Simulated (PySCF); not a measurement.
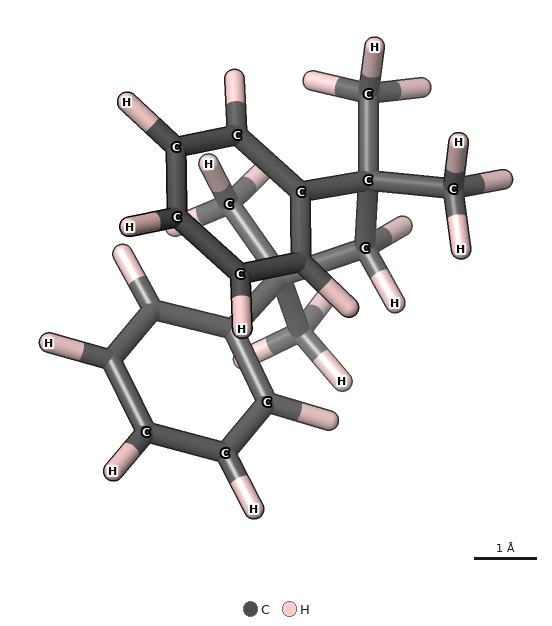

Figure 1. The input geometry (stick view, seen at a tilt). Bond lengths as drawn: C–C 1.38 to 1.55 Å and C–H 1.08 to 1.09 Å.

## Run report: C$_{19}$H$_{24}$, NMR shielding calculation

- system: C$_{19}$H$_{24}$, SMILES CC(C)(CC(C)(C)c1ccccc1)c1ccccc1
- method: GIAO wB97X-D/6-31G* NMR shielding, non-relativistic, gas phase (PySCF 2.14.0)

The geometry comes from this level: GFN2-xTB. Figures and captions count atoms from 1; the log counts them from 0 in places.

Log:
```
coarse grid: 35520 points
cycle   1  E = -738.2888985986  dE =  4.137e+00  |g| = 4.941e-01  |ddm| = 6.181e+00
cycle   2  E = -738.3403940338  dE = -5.150e-02  |g| = 3.050e-01  |ddm| = 9.782e-01
cycle   3  E = -738.3635329001  dE = -2.314e-02  |g| = 4.590e-02  |ddm| = 3.686e-01
cycle   4  E = -738.3640728044  dE = -5.399e-04  |g| = 2.066e-02  |ddm| = 9.114e-02
cycle   5  E = -738.3641839436  dE = -1.111e-04  |g| = 2.740e-03  |ddm| = 2.418e-02
cycle   6  E = -738.3641863619  dE = -2.418e-06  |g| = 8.534e-04  |ddm| = 5.010e-03
final grid: 341880 points
cycle   7  E = -738.1998437153  dE = -3.542e-04  |g| = 8.172e-03  |ddm| = 1.020e-01
cycle   8  E = -738.1998571828  dE = -1.347e-05  |g| = 5.500e-03  |ddm| = 1.621e-02
cycle   9  E = -738.1998647139  dE = -7.531e-06  |g| = 6.692e-04  |ddm| = 5.953e-03
cycle  10  E = -738.1998648204  dE = -1.065e-07  |g| = 5.226e-04  |ddm| = 1.699e-03
cycle  11  E = -738.1998648925  dE = -7.204e-08  |g| = 8.156e-05  |ddm| = 6.630e-04
cycle  12  E = -738.1998648946  dE = -2.172e-09  |g| = 2.890e-05  |ddm| = 1.461e-04
cycle  13  E = -738.1998648950  dE = -3.374e-10  |g| = 9.582e-06  |ddm| = 5.568e-05
```

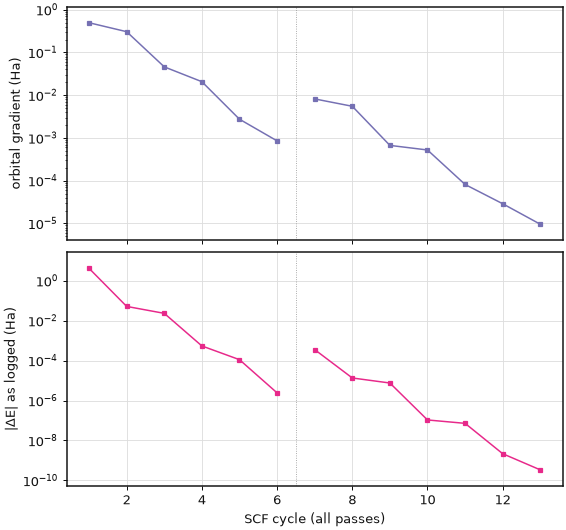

Figure 2. Convergence of the self-consistent field: orbital gradient and size of the energy change against the SCF cycle. The dotted line marks the change from a coarse to the final integration grid. The first 6 cycles use a coarse grid, the final grid takes over at cycle 7, and the field converges after 13 cycles in all.

```
converged SCF energy = -738.1998648950

GIAO shielding tensors (ppm)
atom      isotropic    diamagn.    paramagn.     s11        s22        s33       span
  0 C      170.012     254.347     -84.335    163.134    166.092    180.810     17.676
  1 C      159.561     240.665     -81.104    151.974    161.584    165.126     13.152
  2 C      160.095     249.711     -89.617    141.067    149.560    189.657     48.590
  3 C      141.921     248.838    -106.917    127.547    135.489    162.727     35.180
  4 C      159.984     240.723     -80.739    152.131    162.947    164.874     12.743
  5 C      160.437     249.834     -89.397    141.014    150.765    189.533     48.519
  6 C      166.620     251.400     -84.780    151.280    162.083    186.498     35.218
  7 C       59.486     255.478    -195.992    -24.779     17.499    185.739    210.517
  8 C       77.326     264.568    -187.241    -18.990     64.507    186.462    205.452
  9 C       75.494     260.252    -184.758    -22.813     62.538    186.755    209.568
 10 C       76.976     260.225    -183.249    -18.287     58.848    190.366    208.653
 11 C       74.637     261.840    -187.203    -24.890     57.244    191.557    216.447
 12 C       71.373     268.062    -196.689    -25.699     47.052    192.766    218.466
 13 C       53.331     255.067    -201.736    -31.786      6.973    184.805    216.591
 14 C       75.374     266.964    -191.590    -20.566     58.548    188.141    208.706
 15 C       74.827     259.920    -185.094    -24.081     61.956    186.605    210.686
 16 C       78.074     259.318    -181.244    -16.348     60.902    189.669    206.017
 17 C       72.084     260.759    -188.676    -28.612     55.697    189.166    217.778
 18 C       77.173     266.399    -189.226    -19.238     58.483    192.274    211.512
 19 H       31.365      35.235      -3.870     28.412     29.442     36.239      7.827
 20 H       30.529      38.335      -7.806     26.254     30.604     34.728      8.473
 21 H       31.297      34.496      -3.199     27.593     28.843     37.455      9.862
 22 H       30.925      32.759      -1.834     26.131     30.018     36.627     10.496
 23 H       31.575      31.411       0.164     27.897     28.844     37.985     10.087
 24 H       31.374      32.567      -1.193     27.175     29.164     37.784     10.609
 25 H       29.697      38.245      -8.547     26.037     30.680     32.375      6.337
 26 H       30.409      36.999      -6.590     26.747     31.795     32.686      5.939
 27 H       31.200      32.800      -1.599     27.439     28.902     37.260      9.821
 28 H       31.428      31.602      -0.174     27.665     28.681     37.938     10.273
 29 H       30.933      33.500      -2.567     25.636     30.979     36.182     10.547
 30 H       31.113      32.655      -1.542     27.010     28.830     37.499     10.489
 31 H       30.229      35.161      -4.933     26.249     30.324     34.113      7.863
 32 H       31.409      33.704      -2.295     27.817     29.496     36.914      9.097
 33 H       25.266      36.218     -10.952     20.361     23.896     31.542     11.180
 34 H       25.327      29.988      -4.661     21.302     26.462     28.217      6.915
 35 H       25.588      28.951      -3.363     22.219     26.671     27.874      5.655
 36 H       26.102      33.088      -6.986     23.605     25.489     29.212      5.606
 37 H       25.905      40.090     -14.185     20.712     26.752     30.251      9.539
 38 H       25.013      37.485     -12.472     20.398     23.093     31.548     11.150
 39 H       25.183      30.005      -4.821     21.110     26.099     28.341      7.231
 40 H       25.450      27.787      -2.338     21.999     26.953     27.397      5.398
 41 H       25.697      31.307      -5.610     22.680     25.662     28.751      6.071
 42 H       26.304      39.251     -12.947     21.587     26.106     31.219      9.631
```

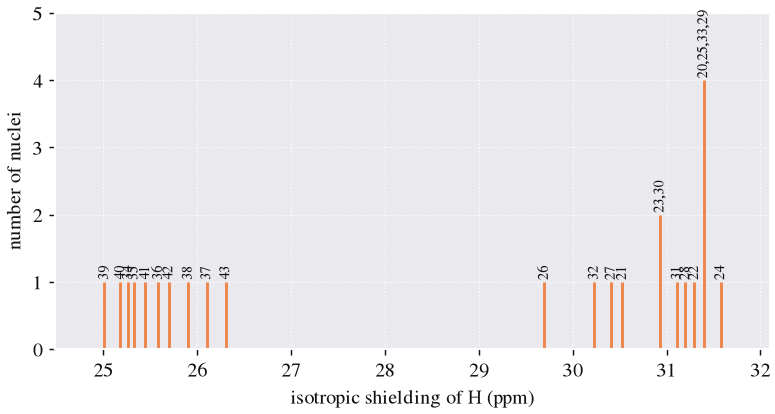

Figure 3. Isotropic shieldings of the hydrogen nuclei in this fixed geometry, labelled by atom number; shielding grows to the right, so chemical shift grows to the left. The least shielded is H39 (25.0 ppm), the most shielded H24 (31.6 ppm).

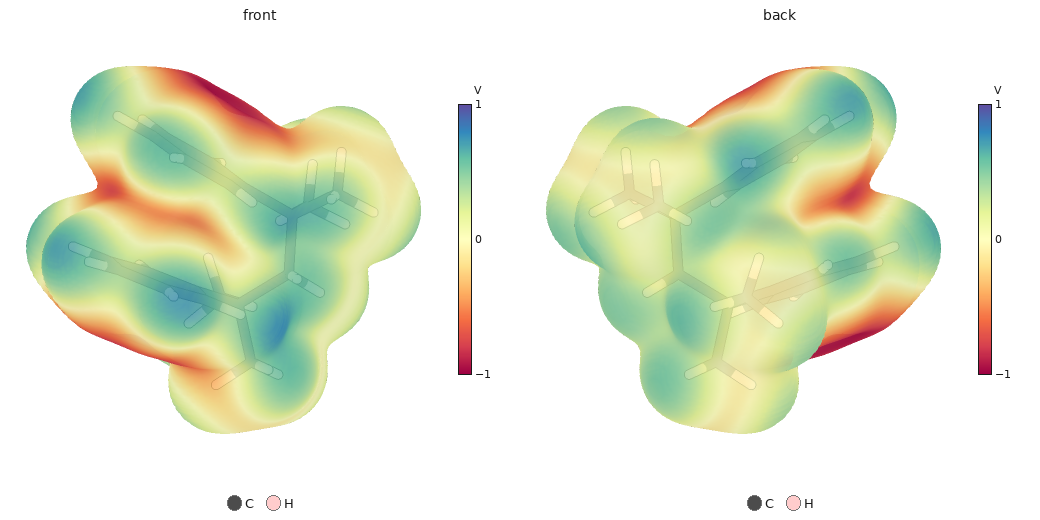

Figure 4. The molecular electrostatic potential painted on the density surface at 0.002 e/bohr³, seen at a tilt and from behind; the colour scale runs from red (negative) to blue (positive).

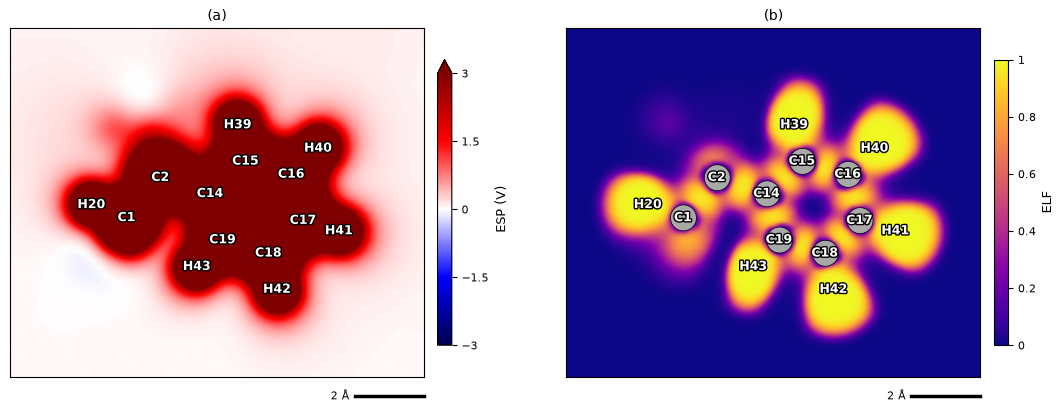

Figure 5. (a) molecular electrostatic potential; (b) electron localisation function on the plane of atoms C14, C19 and H43. Grey discs, where drawn, cover atomic cores. Atoms in the plane: C and H. C–C (1.39 Å): the ELF peaks at about 0.95 between the atoms, which marks a shared electron pair. C–H (1.08 Å): the ELF climbs to about 1 towards the hydrogen, as it does in any bond to H (a covalent bond by its length). C–C (1.53 Å): the ELF peaks at about 0.95 between the atoms, which marks a covalent bond. The potential has no marked negative region in this plane.

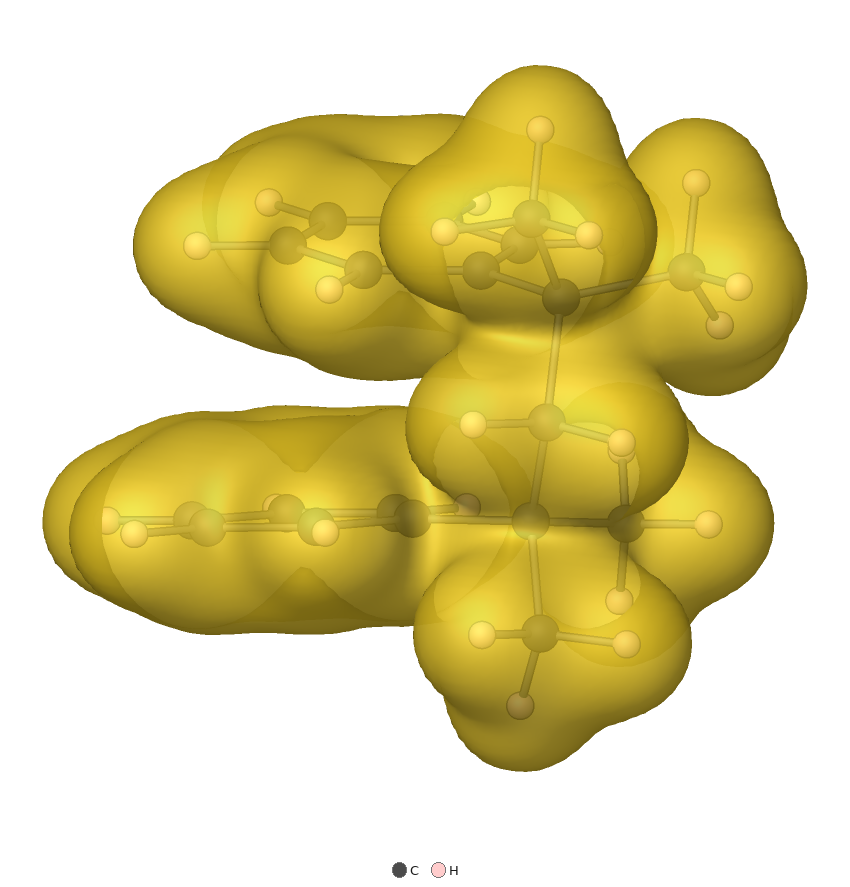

Figure 6. Isosurface of the total electron density at 0.1 e/Å³ (yellow), seen at a tilt. At this value the surface is in one piece. On the grid the lowest density along these lines, outside the cores, is 2.2 e/Å³ (C–C, 1.38 Å), 1.9 e/Å³ (C–H, 1.08 Å) and 1.7 e/Å³ (C–C, 1.52 Å).

The run was set up as follows.

Input file:
```
{"job": {"xc": "wB97X-D", "basis": "6-31G*", "kind": "nmr", "pop": true}, "charge": 0, "multiplicity": 1}
C      1.243863    -1.618943     1.414942
C      1.341164    -1.107897    -0.023096
C      2.629314    -1.712041    -0.618119
C      0.164972    -1.609202    -0.896914
C     -1.304603    -1.377437    -0.456869
C     -2.186301    -1.510063    -1.714177
C     -1.772097    -2.491191     0.489648
C     -1.500283     0.011166     0.126316
C     -1.846674     0.225472     1.454680
C     -2.013568     1.505992     1.955154
C     -1.849538     2.605556     1.135135
C     -1.518759     2.409839    -0.193937
C     -1.346138     1.131344    -0.686934
C      1.478518     0.406443    -0.087509
C      1.703110     1.025061    -1.315806
C      1.866622     2.393025    -1.417638
C      1.812657     3.186471    -0.285534
C      1.602927     2.589087     0.942528
C      1.445897     1.217295     1.040269
H      1.135731    -2.701646     1.413198
H      0.400870    -1.180441     1.938447
H      2.154829    -1.375045     1.958783
H      2.721911    -1.496835    -1.678884
H      3.501568    -1.303734    -0.111734
H      2.632634    -2.792809    -0.490549
H      0.287162    -1.156663    -1.882029
H      0.292374    -2.687295    -1.027143
H     -2.081434    -2.505975    -2.140270
H     -3.231439    -1.355128    -1.454571
H     -1.918781    -0.787625    -2.479368
H     -2.820138    -2.348114     0.745886
H     -1.194479    -2.539456     1.404804
H     -1.680032    -3.452907    -0.012310
H     -1.997906    -0.606011     2.125097
H     -2.276842     1.640129     2.994903
H     -1.980415     3.604146     1.525224
H     -1.390062     3.257663    -0.850743
H     -1.076593     1.014393    -1.724850
H      1.750980     0.435145    -2.219792
H      2.037504     2.841384    -2.386326
H      1.936528     4.256847    -0.360955
H      1.561247     3.192776     1.837766
H      1.284887     0.795447     2.018314
```

The first line tells a small driver script what to run in PySCF; the rest is the geometry in Å.

Run as:
```bash
OMP_NUM_THREADS=1 python <driver script> task.json out
```

Summary:

| quantity | value |
| --- | --- |
| outcome | converged |
| total energy | −738.199865 hartree |
| HOMO | −7.82 eV |
| LUMO | 2.12 eV |
| dipole moment | 0.31 D |
| isotropic shielding, C | 53.3 to 170.0 ppm |
| isotropic shielding, H | 25.0 to 31.6 ppm |
| hardware | 1 CPU thread, shared host |
| wall time | 5.4 min |
| peak memory | 2.3 GiB |

Hardware used: one thread of Arm Neoverse V1. The machine was shared with other jobs.
